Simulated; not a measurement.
## Geometry relaxation, with input and output: Mg30B2Se32 (part 1 of 3)

Mg30B2Se32 (defect cell, 64 atoms in the cell), computed with DFT, PBEsol, PAW, plane waves.

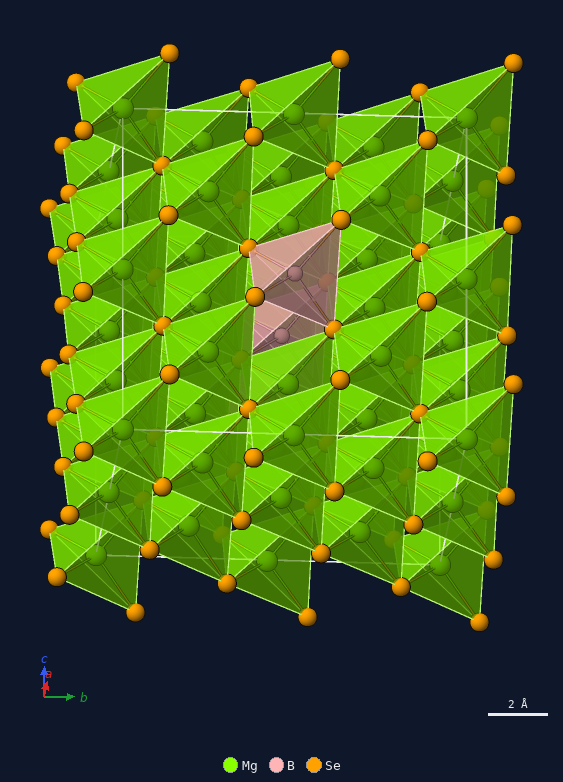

*The starting structure (polyhedral view of the cell of the calculation, seen at an oblique angle; polyhedra are completed across the faces of the cell).*

## Summary

```json
{"quantity": "outcome", "value": "converged"}
{"quantity": "electrons treated", "value": "818"}
{"quantity": "free energy", "value": "−231309.2919 eV"}
{"quantity": "Fermi energy", "value": "6.984 eV"}
{"quantity": "net moment of the cell", "value": "1.98 μB"}
{"quantity": "largest force (length of the vector) at the end", "value": "0.033 eV/Å"}
{"quantity": "hardware", "value": "1 × NVIDIA H100 80GB HBM3, 4 threads of AMD EPYC, 45 GiB of memory available, shared host"}
{"quantity": "wall time", "value": "19 s (CPU time 32 s)"}
{"quantity": "peak memory", "value": "1.5 GiB"}
```

## Notes

The k-point mesh is coarse for a cell of this size, so the results may not be converged.

## Input
```yaml
crystal:
  lattice:
    - [11.873860, 0.000000, 0.000000]
    - [0.000000, 11.873860, 0.000000]
    - [0.000000, 0.000000, 11.873860]
  atoms:
    - { symbol: Mg, position: [0.999434, 0.001282, 0.999974] }
    - { symbol: Mg, position: [0.998902, 0.000405, 0.498661] }
    - { symbol: Mg, position: [0.998447, 0.498268, 0.997506] }
    - { symbol: Mg, position: [0.498643, 0.998527, 0.000556] }
    - { symbol: Mg, position: [0.501765, 0.999848, 0.501279] }
    - { symbol: Mg, position: [0.500491, 0.499647, 0.997560] }
    - { symbol: Mg, position: [0.251220, 0.250805, 0.000575] }
    - { symbol: Mg, position: [0.250832, 0.250024, 0.501675] }
    - { symbol: Mg, position: [0.248165, 0.748310, 0.997074] }
    - { symbol: Mg, position: [0.249687, 0.750758, 0.498863] }
    - { symbol: Mg, position: [0.752182, 0.251419, 0.001448] }
    - { symbol: Mg, position: [0.750597, 0.246745, 0.501174] }
    - { symbol: Mg, position: [0.750040, 0.748827, 0.999921] }
    - { symbol: Mg, position: [0.749881, 0.752017, 0.499182] }
    - { symbol: Mg, position: [0.250287, 0.999144, 0.251131] }
    - { symbol: Mg, position: [0.248219, 0.001295, 0.750338] }
    - { symbol: Mg, position: [0.248718, 0.500443, 0.251212] }
    - { symbol: Mg, position: [0.248801, 0.500947, 0.750372] }
    - { symbol: Mg, position: [0.752442, 0.999485, 0.249368] }
    - { symbol: Mg, position: [0.751968, 0.004379, 0.752347] }
    - { symbol: Mg, position: [0.752029, 0.500869, 0.253064] }
    - { symbol: Mg, position: [0.749341, 0.501775, 0.748269] }
    - { symbol: Mg, position: [0.000560, 0.248756, 0.249089] }
    - { symbol: Mg, position: [0.998750, 0.249847, 0.749568] }
    - { symbol: Mg, position: [0.997908, 0.751711, 0.252757] }
    - { symbol: Mg, position: [0.002095, 0.748121, 0.749877] }
    - { symbol: Mg, position: [0.501629, 0.250029, 0.251063] }
    - { symbol: Mg, position: [0.500864, 0.247464, 0.750575] }
    - { symbol: Mg, position: [0.499741, 0.748040, 0.251265] }
    - { symbol: Mg, position: [0.500410, 0.749335, 0.747801] }
    - { symbol: B, position: [0.000258, 0.501237, 0.500504], spin: 0.2 }
    - { symbol: B, position: [0.499371, 0.501667, 0.502728], spin: 0.2 }
    - { symbol: Se, position: [0.124862, 0.127099, 0.126180] }
    - { symbol: Se, position: [0.122641, 0.124024, 0.622630] }
    - { symbol: Se, position: [0.122663, 0.623368, 0.124783] }
    - { symbol: Se, position: [0.123328, 0.626175, 0.623193], spin: 0.2 }
    - { symbol: Se, position: [0.626061, 0.125367, 0.126600] }
    - { symbol: Se, position: [0.624779, 0.125486, 0.625273] }
    - { symbol: Se, position: [0.625197, 0.624414, 0.123092] }
    - { symbol: Se, position: [0.621242, 0.625395, 0.625755], spin: 0.2 }
    - { symbol: Se, position: [0.372541, 0.377413, 0.126190] }
    - { symbol: Se, position: [0.371687, 0.375056, 0.626043], spin: 0.2 }
    - { symbol: Se, position: [0.375052, 0.876380, 0.124058] }
    - { symbol: Se, position: [0.378284, 0.876345, 0.625131] }
    - { symbol: Se, position: [0.874767, 0.377383, 0.123791] }
    - { symbol: Se, position: [0.871644, 0.377044, 0.626116], spin: 0.2 }
    - { symbol: Se, position: [0.875285, 0.874865, 0.124573] }
    - { symbol: Se, position: [0.875442, 0.876680, 0.628025] }
    - { symbol: Se, position: [0.376186, 0.126460, 0.374903] }
    - { symbol: Se, position: [0.373722, 0.127354, 0.874154] }
    - { symbol: Se, position: [0.375483, 0.627637, 0.372279], spin: 0.2 }
    - { symbol: Se, position: [0.374702, 0.625653, 0.877874] }
    - { symbol: Se, position: [0.874853, 0.127971, 0.375458] }
    - { symbol: Se, position: [0.874043, 0.125241, 0.874542] }
    - { symbol: Se, position: [0.877660, 0.623936, 0.378399], spin: 0.2 }
    - { symbol: Se, position: [0.874571, 0.625704, 0.875183] }
    - { symbol: Se, position: [0.122797, 0.375855, 0.376049], spin: 0.2 }
    - { symbol: Se, position: [0.124517, 0.371473, 0.874233] }
    - { symbol: Se, position: [0.125440, 0.875376, 0.375180] }
    - { symbol: Se, position: [0.123373, 0.877412, 0.879134] }
    - { symbol: Se, position: [0.623181, 0.373322, 0.376319], spin: 0.2 }
    - { symbol: Se, position: [0.623158, 0.375022, 0.876035] }
    - { symbol: Se, position: [0.623634, 0.872615, 0.376589] }
    - { symbol: Se, position: [0.627301, 0.874415, 0.876062] }
  symmetry: { detect: false }
kpoints:
  mp_grid: { grid: [1, 1, 1], shift: [0.25, 0.25, 0.25] }
hamiltonian:
  xc: pbesol
magnetization:
  spin_polarized: true
scf:
  occupations: { method: fermi_dirac, width: 0.01 }
relax:
  f_tol: 0.03
  max_steps: 80
  escape_saddle: false
  adjacent_minimum: "off"
output:
  forces: true
  eigenvalues: true
  populations: true
```

Launch command:
```bash
dft run in.yaml --threads 4 --pin off --max-ram 42750MiB --runs-dir r --events-out ev --progress --plain --backend cuda --devices 0, --max-vram 37GiB
```

## The program's output
```
Pseudopotentials: kind: paw
Functional definition: PBEsol
  exchange = pbesol_x
  correlation = pbesol_c
Crystal: 64 atoms, lattice volume = 1674.078 Å³
Basis set: ecut = 420 eV, 32675 PW (Γ), exchange–correlation on 160×160×160 points (8 copies of the dense FFT grid, shifted against one another)
Bands: 492, of which v1, the nominal top of the filled ones, is band 409 counted from 1 (408 counted from 0)
Symmetry: 1 space group operations
k-points: 1
Non-local potential: Mg, projectors of the file, l = 0: 3, l = 1: 2, l = 2: 1
Non-local potential: B, projectors of the file, l = 0: 2, l = 1: 2, l = 2: 1
Non-local potential: Se, projectors of the file, l = 0: 2, l = 1: 2, l = 2: 3, l = 3: 1
PAW form: soft (Blöchl's): semilocal exchange-correlation on the pseudo side does not see the compensation charge
PAW frozen core: Mg, regenerated for the run's functional, and the local potential with it (the file was generated under x = pbe(κ = 0.804, μ = 0.2195149727645171), c = pbe(β = 0.06672455060314922))
PAW frozen core: B, regenerated for the run's functional, and the local potential with it (the file was generated under x = pbe(κ = 0.804, μ = 0.2195149727645171), c = pbe(β = 0.06672455060314922))
PAW frozen core: Se, regenerated for the run's functional, and the local potential with it (the file was generated under x = pbe(κ = 0.804, μ = 0.2195149727645171), c = pbe(β = 0.06672455060314922))
PAW one-centre angular grid: Mg, 110 points (default); XC on 64 Gauss nodes
PAW one-centre angular grid: B, 110 points (default); XC on 64 Gauss nodes
PAW one-centre angular grid: Se, 590 points (default); XC on 64 Gauss nodes
Initial density: superposition of atomic densities (chi_scale 0.1, normalization cell, long waves kept (reshape's long-wave potential 0.33 eV rms))
Starting moments: Σ|m| = 2 μB on 10 of 64 sites
Initial wavefunctions: pseudopotential atomic-orbital guess
Functional: x = pbesol(κ = 0.804, μ = 0.12345679012345678), c = pbesol(β = 0.046)
SCF iter   1: F=—  HF=-231316.955407 eV  |F-HF|=—  |Δ(HF+E_count)|=         —  Δρ=2.32e-2 (↑2.32e-2 ↓2.16e-2)  dr2=3.35e1  dr2_m=4.44e-1  M=0.795 μB ∫|m|=0.831 μB  β_m=0.30  ethr=3.10e-3  ⟨swp⟩=6.0  Hψ=3494  notcnv=0  defer=47
preconditioner: auto → Kerker (q_TF=auto, 2.421 Å⁻¹)  [metal: Δε(μ)=0.008 eV  Ē_g=9.399 eV  σ=0.010 eV  W_gap=0.20  n_scr=388 (ndim 8)  ℏωp=14.6 eV  f_vac=0.022  D(μ)=47.92/eV (n_scr^D=340)]
spin=Collinear: Kerker preconditioning applied to the charge; magnetization (m = ρ↑ − ρ↓) channel mixes plain (no charge-response kernel on spin).
SCF iter   2: F=—  HF=-231312.472094 eV  |F-HF|=—  |Δ(HF+E_count)|=    4.48e0  Δρ=1.68e-2 (↑1.68e-2 ↓1.60e-2)  dr2=2.01e1  dr2_m=2.36e-1  M=1.804 μB ∫|m|=1.845 μB  β_m=0.30  ethr=3.10e-3  ⟨swp⟩=2.0  Hψ=1141  notcnv=0  defer=156
preconditioner: auto → Resta (q_TF=auto, 2.421 Å⁻¹)  ε∞=3.4  [insulator: Δε(μ)=0.044 eV  Ē_g=9.446 eV  σ=0.010 eV  W_gap=0.80  n_scr=388 (ndim 8)  ℏωp=14.6 eV  f_vac=0.025  D(μ)=17.69/eV (n_scr^D=80)  ε∞_Penn≈3.4]
spin=Collinear: Resta preconditioning applied to the charge; magnetization (m = ρ↑ − ρ↓) channel mixes plain (no charge-response kernel on spin).
SCF iter   3: F=—  HF=-231307.627437 eV  |F-HF|=—  |Δ(HF+E_count)|=    4.84e0  Δρ=5.87e-3 (↑5.87e-3 ↓5.54e-3)  dr2=5.00e0  dr2_m=1.29e-1  M=0.006 μB ∫|m|=0.198 μB  β_m=0.30  ethr=2.45e-3  ⟨swp⟩=4.0  Hψ=1855  notcnv=0  defer=156
SCF iter   4: F=—  HF=-231307.252352 eV  |F-HF|=—  |Δ(HF+E_count)|=   3.75e-1  Δρ=4.82e-3 (↑4.82e-3 ↓4.11e-3)  dr2=1.36e0  dr2_m=8.97e-2  M=1.972 μB ∫|m|=2.021 μB  β_m=0.30  ethr=6.12e-4  ⟨swp⟩=2.0  Hψ=1140  notcnv=0  defer=156
SCF iter   5: F=—  HF=-231306.888772 eV  |F-HF|=—  |Δ(HF+E_count)|=   3.64e-1  Δρ=2.45e-3 (↑2.45e-3 ↓2.00e-3)  dr2=2.61e-1  dr2_m=4.61e-2  M=1.936 μB ∫|m|=1.998 μB  β_m=0.30  ethr=1.66e-4  ⟨swp⟩=5.5  Hψ=1677  notcnv=0  defer=156
SCF iter   6: F=—  HF=-231306.874924 eV  |F-HF|=—  |Δ(HF+E_count)|=   1.38e-2  Δρ=1.72e-3 (↑1.72e-3 ↓1.48e-3)  dr2=1.02e-1  dr2_m=2.62e-2  M=1.998 μB ∫|m|=2.073 μB  β_m=0.30  ethr=3.20e-5  ⟨swp⟩=4.0  Hψ=1258  notcnv=0  defer=153
SCF iter   7: F=—  HF=-231306.883051 eV  |F-HF|=—  |Δ(HF+E_count)|=   8.13e-3  Δρ=1.11e-3 (↑9.35e-4 ↓1.11e-3)  dr2=1.53e-2  dr2_m=1.39e-2  M=2.000 μB ∫|m|=2.087 μB  β_m=0.30  ethr=1.25e-5  ⟨swp⟩=4.0  Hψ=1619  notcnv=0  defer=153
SCF iter   8: F=—  HF=-231306.892508 eV  |F-HF|=—  |Δ(HF+E_count)|=   9.46e-3  Δρ=7.55e-4 (↑6.70e-4 ↓7.55e-4)  dr2=3.36e-3  dr2_m=7.34e-3  M=2.000 μB ∫|m|=2.096 μB  β_m=0.30  ethr=1.87e-6  ⟨swp⟩=3.5  Hψ=1821  notcnv=0  defer=153
Mixer restart at iter 8: flushing history
spin-set hold released at iteration 8 (site moments contracting): the magnetisation degrees of freedom join the quasi-Newton model from the next iteration; the mixer history was flushed
SCF iter   9: F=—  HF=-231306.896582 eV  |F-HF|=—  |Δ(HF+E_count)|=   4.07e-3  Δρ=5.53e-4 (↑4.89e-4 ↓5.53e-4)  dr2=1.79e-3  dr2_m=3.92e-3  M=2.000 μB ∫|m|=2.103 μB  β_m=0.65  ethr=4.11e-7  ⟨swp⟩=3.0  Hψ=1043  notcnv=0  defer=153
SCF iter  10: F=—  HF=-231306.902305 eV  |F-HF|=—  |Δ(HF+E_count)|=   5.72e-3  Δρ=5.85e-5 (↑5.85e-5 ↓5.03e-5)  dr2=1.23e-4  dr2_m=3.24e-5  M=2.000 μB ∫|m|=2.125 μB  β_m=0.70  ethr=2.19e-7  ⟨swp⟩=3.0  Hψ=1808  notcnv=0  defer=153
SCF iter  11: F=—  HF=-231306.902411 eV  |F-HF|=—  |Δ(HF+E_count)|=   1.06e-4  Δρ=2.67e-5 (↑2.19e-5 ↓2.67e-5)  dr2=3.07e-5  dr2_m=6.13e-6  M=2.000 μB ∫|m|=2.127 μB  β_m=0.85  ethr=1.50e-8  ⟨swp⟩=2.0  Hψ=1358  notcnv=0  defer=153
SCF iter  12: F=-231306.902442 eV  HF=-231306.902442 eV  |F-HF|=3.04e-7  |Δ(HF+E_count)|=   3.12e-5  Δρ=5.30e-6 (↑5.30e-6 ↓4.67e-6)  dr2=2.36e-6  dr2_m=1.12e-7  M=2.000 μB ∫|m|=2.127 μB  ethr=2.75e-9  ⟨swp⟩=13.5  Hψ=5385  notcnv=0
SCF 1 converged in 12 iterations: F = -231306.902442 eV  dr2 = 2.36e-6
  greatest PAW one-centre occupation: 1.000 electrons in one spin orbital (limit 2), on the Mg atom at site 19 (counted from 0), in its partial waves of l = 0
relax step   1: F+E_penalty+E_count = -231306.90244207 eV  Δ(F+E_penalty+E_count) = +0.000e0 eV  max|allowed force component| = 9.119e-1 eV/Å  Δτ_max = 0.0000 Å  (12 SCF iters, dr2 threshold 2.25e-5 eV, accepted)
Initial density: handed on by an earlier stage of this run
Starting moments: Σ|m| = 2 μB on 10 of 64 sites; this step starts from the density that it was given
Initial wavefunctions: those handed on with the density
iter 1 solved again at ethr=4.91e-5 eV; its pass at ethr=3.10e-3 eV (dr2=4.01e-1 eV) is discarded
SCF iter   1: F=—  HF=-231308.467372 eV  |F-HF|=—  |Δ(HF+E_count)|=         —  Δρ=4.55e-3 (↑4.55e-3 ↓3.89e-3)  dr2=4.09e-1  dr2_m=1.31e-1  M=2.000 μB ∫|m|=2.124 μB  β_m=0.30  ethr=4.91e-5  ⟨swp⟩=2.0  Hψ=3098  notcnv=0  defer=156
preconditioner: auto → Resta (q_TF=auto, 2.421 Å⁻¹)  ε∞=3.3  [insulator: Δε(μ)=0.294 eV  Ē_g=9.553 eV  σ=0.010 eV  W_gap=1.00  n_scr=388 (ndim 8)  ℏωp=14.6 eV  f_vac=0.107  D(μ)=0.00/eV (n_scr^D=0)  ε∞_Penn≈3.3]
spin=Collinear: Resta preconditioning applied to the charge; magnetization (m = ρ↑ − ρ↓) channel mixes plain (no charge-response kernel on spin).
SCF iter   2: F=—  HF=-231308.430536 eV  |F-HF|=—  |Δ(HF+E_count)|=   3.68e-2  Δρ=3.14e-3 (↑3.14e-3 ↓2.76e-3)  dr2=1.81e-1  dr2_m=6.57e-2  M=2.000 μB ∫|m|=2.121 μB  β_m=0.61  ethr=4.91e-5  ⟨swp⟩=2.0  Hψ=1064  notcnv=0  defer=156
SCF iter   3: F=—  HF=-231308.426436 eV  |F-HF|=—  |Δ(HF+E_count)|=   4.10e-3  Δρ=3.91e-4 (↑2.71e-4 ↓3.91e-4)  dr2=5.12e-3  dr2_m=5.46e-4  M=2.000 μB ∫|m|=2.118 μB  β_m=0.72  ethr=2.22e-5  ⟨swp⟩=2.5  Hψ=1598  notcnv=0  defer=156
SCF iter   4: F=—  HF=-231308.428110 eV  |F-HF|=—  |Δ(HF+E_count)|=   1.67e-3  Δρ=9.85e-5 (↑8.79e-5 ↓9.85e-5)  dr2=8.81e-4  dr2_m=6.47e-6  M=2.000 μB ∫|m|=2.118 μB  β_m=0.73  ethr=6.25e-7  ⟨swp⟩=2.0  Hψ=1596  notcnv=0  defer=156
SCF iter   5: F=—  HF=-231308.428061 eV  |F-HF|=—  |Δ(HF+E_count)|=   4.95e-5  Δρ=3.06e-5 (↑3.06e-5 ↓2.88e-5)  dr2=7.37e-5  dr2_m=1.94e-6  M=2.000 μB ∫|m|=2.118 μB  β_m=0.84  ethr=1.08e-7  ⟨swp⟩=2.0  Hψ=1586  notcnv=0  defer=156
relax step   2: F+E_penalty+E_count = -231308.42809068 eV  Δ(F+E_penalty+E_count) = -1.526e0 eV  max|allowed force component| = 5.113e-1 eV/Å  Δτ_max = 0.1949 Å  (6 SCF iters, dr2 threshold 5.20e-5 eV, accepted)
preconditioner: auto → Resta (q_TF=auto, 2.421 Å⁻¹)  ε∞=3.3  [insulator: Δε(μ)=0.117 eV  Ē_g=9.571 eV  σ=0.010 eV  W_gap=0.99  n_scr=388 (ndim 8)  ℏωp=14.6 eV  f_vac=0.105  D(μ)=0.58/eV (n_scr^D=0)  ε∞_Penn≈3.3]
spin=Collinear: Resta preconditioning applied to the charge; magnetization (m = ρ↑ − ρ↓) channel mixes plain (no charge-response kernel on spin).
```
